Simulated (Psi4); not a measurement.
# C2H3AlF2 (SMILES C=[CH][Al]([F])[F]) at B3LYP/6-31G(d) (spherical functions)

Aim: the vertical singlet–triplet gap of C2H3AlF2 at B3LYP/6-31G* (spherical functions), from 2 runs. 

The results are computed with Psi4 1.11.

## 1. The system as given

C2H3AlF2 has 8 atoms, charge 0, and is taken as a singlet. As SMILES, `C=[CH][Al]([F])[F]`. Geometry: relaxed at PBE0-D4/def2-TZVP.

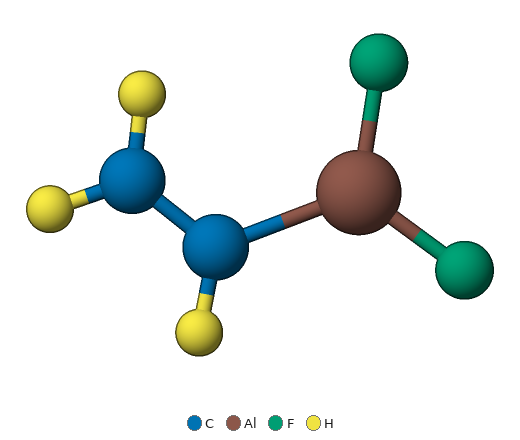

The structure, seen from a chosen angle (carbon blue, aluminium brown, fluorine teal, hydrogen yellow).

## 2. Energy and gradient at B3LYP/6-31G(d) (spherical functions)

calc.py reads:

```python
import psi4

psi4.set_memory(2200000000)
psi4.set_num_threads(1)
psi4.set_output_file('c2h3alf2.out', False)

m = psi4.geometry("""
C      0.445300     0.001300     1.323800
C     -0.228200    -0.569400     0.322600
Al    -0.280600     0.251400    -1.407900
F     -1.090500    -0.401900    -2.677800
F      0.509600     1.669800    -1.660300
H      0.981300     0.938700     1.198400
H      0.494600    -0.438800     2.317600
H     -0.739400    -1.508200     0.528100
symmetry c1
no_reorient
no_com
""")

psi4.set_options({
    'basis': '6-31G*',
    'reference': 'rks',
    'puream': True,
    'e_convergence': 1e-09,
    'd_convergence': 1e-08,
    'scf_type': 'pk',
    'dft_radial_points': 99,
    'dft_spherical_points': 590,
})

result, w = psi4.gradient('b3lyp', molecule=m, return_wfn=True)
psi4.oeprop(w, 'LOWDIN_CHARGES', 'DIPOLE', 'MAYER_INDICES')
print('gradient / Eh bohr^-1')
print(result.np.round(6))
print(f'energy = {w.energy():.10f} Eh')
```

Command:

```bash
$ python calc.py
```

c2h3alf2.out:

```text
[...]
  Running in c1 symmetry.
[...]
  Nuclear repulsion =  202.225490550391129
[...]
  Multiplicity = 1
[...]
  Nalpha       = 23
  Nbeta        = 23
[...]
    Number of basis functions: 80
[...]
   @RKS iter   1:  -519.92190662127018   -6.63643e-01   1.07830e-02 DIIS/ADIIS
[...]
   @RKS iter  12:  -520.25504940308417   -9.09495e-13   1.24869e-09 DIIS
[...]
    Orbital Energies [Eh]
    ---------------------
    Doubly Occupied:
       1A    -56.058908     2A    -24.655273     3A    -24.655125
       4A    -10.204626     5A    -10.182755     6A     -4.156765
       7A     -2.713562     8A     -2.708644     9A     -2.706059
      10A     -1.140870    11A     -1.132426    12A     -0.770613
      13A     -0.580170    14A     -0.481638    15A     -0.460499
      16A     -0.430319    17A     -0.420351    18A     -0.407435
      19A     -0.399886    20A     -0.390236    21A     -0.382893
      22A     -0.317175    23A     -0.293510
[...]
  @RKS Final Energy:  -520.25504940308417
   => Energetics <=
    Nuclear Repulsion Energy =            202.2254905503911289
    One-Electron Energy =               -1123.7380676097766354
    Two-Electron Energy =                 443.0404627546373604
    DFT Exchange-Correlation Energy =     -41.7829350983360257
    Empirical Dispersion Energy =           0.0000000000000000
    VV10 Nonlocal Energy =                  0.0000000000000000
    Total Energy =                       -520.2550494030841719
[...]
  -Total Gradient:
     Atom            X                  Y                   Z
    ------   -----------------  -----------------  -----------------
       1       -0.003917755629    -0.003367121734    -0.005801580852
       2        0.004187602858     0.004084419249     0.005222509431
       3        0.000244485745     0.001971898799    -0.003020724941
       4        0.003316435787     0.002545395816     0.005448363874
       5       -0.003195794662    -0.005730628222     0.001018346031
       6       -0.000988070123    -0.001311036450    -0.000540175316
       7       -0.000593575802     0.000142027106    -0.002094857913
       8        0.000960033111     0.001703921632    -0.000265016774
[...]
 Multipole Moments:
 ------------------------------------------------------------------------------------
     Multipole            Electronic (a.u.)      Nuclear  (a.u.)        Total (a.u.)
 ------------------------------------------------------------------------------------
 L = 1.  Multiply by 2.5417464519 to convert [e a0] to [Debye]
 Dipole X            :         13.0004289          -12.9196796            0.0807494
 Dipole Y            :        -19.7020281           19.3931254           -0.3089027
 Dipole Z            :         82.8984280          -82.0577665            0.8406615
 Magnitude           :                                                    0.8992514
[...]
```

On the terminal:

```text
gradient / Eh bohr^-1
[[-0.003918 -0.003367 -0.005802]
 [ 0.004188  0.004084  0.005223]
 [ 0.000244  0.001972 -0.003021]
 [ 0.003316  0.002545  0.005448]
 [-0.003196 -0.005731  0.001018]
 [-0.000988 -0.001311 -0.00054 ]
 [-0.000594  0.000142 -0.002095]
 [ 0.00096   0.001704 -0.000265]]
energy = -520.2550494031 Eh
```

It took 25 s on 1 thread of AMD EPYC 7R43 (Zen 3), shared host; peak memory 1.1 GiB.

## 3. The triplet: a single-point energy at UB3LYP/6-31G(d) (spherical functions)

c2h3alf2.xyz reads:

```xyz
8
C2H3AlF2
C      0.445300     0.001300     1.323800
C     -0.228200    -0.569400     0.322600
Al    -0.280600     0.251400    -1.407900
F     -1.090500    -0.401900    -2.677800
F      0.509600     1.669800    -1.660300
H      0.981300     0.938700     1.198400
H      0.494600    -0.438800     2.317600
H     -0.739400    -1.508200     0.528100
```

c2h3alf2.py reads:

```python
import psi4

psi4.set_memory('2200 MB')
psi4.set_num_threads(1)
psi4.core.set_output_file('psi4.out', False)

with open('c2h3alf2.xyz') as f:
    atoms = ''.join(f.readlines()[2:])
mol = psi4.geometry('0 3\n' + atoms + 'symmetry c1\nno_reorient\nno_com')

psi4.set_options({
    'basis': '6-31G*',
    'reference': 'uks',
    'puream': True,
    'e_convergence': 1e-09,
    'd_convergence': 1e-08,
    'scf_type': 'pk',
    'dft_radial_points': 99,
    'dft_spherical_points': 590,
    'maxiter': 100,
})

e, wfn = psi4.energy("b3lyp", molecule=mol, return_wfn=True)
psi4.oeprop(wfn, "WIBERG_LOWDIN_INDICES", "DIPOLE", "LOWDIN_CHARGES", title="B3LYP")
print('E =', round(e, 9))
```

Command:

```bash
$ python c2h3alf2.py
```

psi4.out:

```text
[...]
  Running in c1 symmetry.
[...]
  Nuclear repulsion =  202.225490550391129
[...]
  Multiplicity = 3
[...]
  Nalpha       = 24
  Nbeta        = 22
[...]
    Number of basis functions: 80
[...]
   @UKS iter   1:  -519.80294014612696   -5.44677e-01   1.02935e-02 DIIS/ADIIS
[...]
   @UKS iter  14:  -520.10020651410878   -5.22959e-12   6.52400e-09 DIIS
[...]
   @S^2 Observed:                2.005195762E+00
[...]
    Orbital Energies [Eh]
    ---------------------
    Alpha Occupied:
       1A    -56.048917     2A    -24.651685     3A    -24.647944
       4A    -10.211303     5A    -10.203421     6A     -4.147634
       7A     -2.704405     8A     -2.699690     9A     -2.697143
      10A     -1.136146    11A     -1.126986    12A     -0.815760
      13A     -0.601116    14A     -0.494601    15A     -0.462450
      16A     -0.435445    17A     -0.423737    18A     -0.404540
      19A     -0.398559    20A     -0.385930    21A     -0.378152
      22A     -0.366006    23A     -0.330653    24A     -0.143203
    Alpha Virtual:
      25A     -0.019193    26A      0.013191    27A      0.057959
[...]
  @UKS Final Energy:  -520.10020651410878
   => Energetics <=
    Nuclear Repulsion Energy =            202.2254905503911289
    One-Electron Energy =               -1123.5388799786551317
    Two-Electron Energy =                 443.0336230859818443
    DFT Exchange-Correlation Energy =     -41.8204401718265544
    Empirical Dispersion Energy =           0.0000000000000000
    VV10 Nonlocal Energy =                  0.0000000000000000
    Total Energy =                       -520.1002065141087769
  UHF NO Occupations:
  HONO-2 :   22  A 1.9987158
  HONO-1 :   23  A 1.0000000
[...]
 Multipole Moments:
 ------------------------------------------------------------------------------------
     Multipole            Electronic (a.u.)      Nuclear  (a.u.)        Total (a.u.)
 ------------------------------------------------------------------------------------
 L = 1.  Multiply by 2.5417464519 to convert [e a0] to [Debye]
 Dipole X            :         12.9949194          -12.9196796            0.0752399
 Dipole Y            :        -19.8120301           19.3931254           -0.4189047
 Dipole Z            :         83.0915099          -82.0577665            1.0337434
 Magnitude           :                                                    1.1179301
[...]
```

Standard output:

```text
E = -520.100206514
```

It took 37 s on 1 thread of AMD EPYC 7R43 (Zen 3), shared host; peak memory 1.1 GiB.

## 4. What came out

Level: B3LYP/6-31G* (spherical functions).

| quantity | value |
| --- | --- |
| singlet: total energy | -520.25505 Eh |
| singlet: dipole moment | 2.29 D |
| singlet: HOMO energy | -7.99 eV |
| singlet: LUMO energy | -1.18 eV |
| singlet: HOMO–LUMO gap | 6.81 eV |
| singlet: largest force on an atom | 0.403 eV/Å |
| triplet: total energy | -520.10021 Eh |
| triplet: dipole moment | 2.84 D |
| triplet: HOMO energy (highest over α and β) | -3.90 eV |
| triplet: ⟨S²⟩ | 2.005 |
| vertical energy of the triplet above the singlet | 4.213 eV |

In words: At this shape the triplet lies 4.21 eV (97 kcal/mol) above the singlet. The largest force (singlet) is 0.40 eV/Å: the shape isn't a stationary point for this species at this level. With no_com the log's rotational constants are taken about the origin, not the centre of mass, so they aren't the molecule's.
